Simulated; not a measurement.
Atomic mendelevium (Md); electrons: [Rn] 5f13 7s1 7d1 (high spin). The calculation used the in-house radial solver at this level: scalar-relativistic Kohn-Sham, LDA (Slater exchange, Perdew-Wang correlation), spin-polarised, spherical densities, finite nucleus.

Wanted: the screened charge −r V(r) of the Kohn-Sham potential of spin up.

Close to the nucleus it reaches 101, near the nuclear charge 101; inside the finite nucleus, left of the plot, it would fall to zero. It falls through 50.5, midway between the nuclear and the ionic charge, at r = 0.14 bohr, and stands at 0.02 at the end of the plot (r = 41 bohr); the net charge is 0. The exact potential would level off one unit above the net charge.

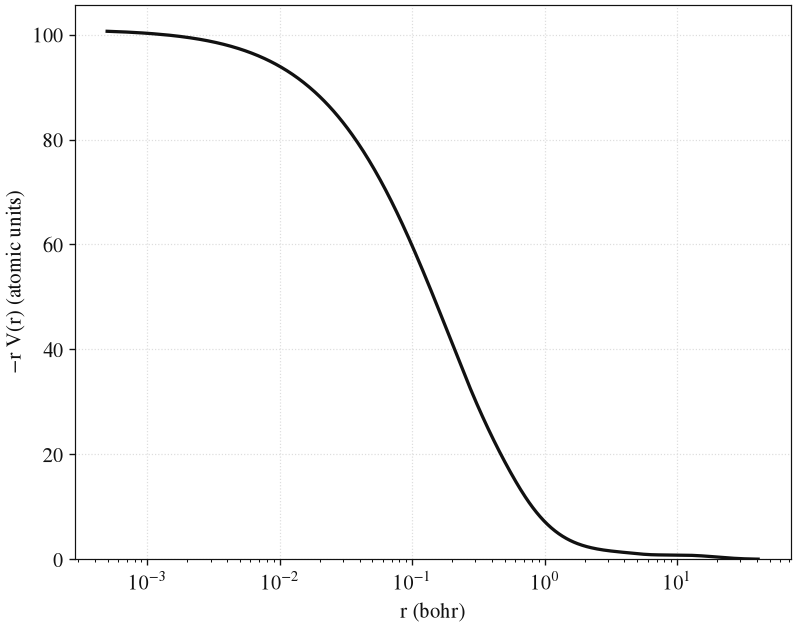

Timing: the run behind this took 0.36 s on one thread of Arm Neoverse V2. The host was shared with other jobs, which can slow a run.
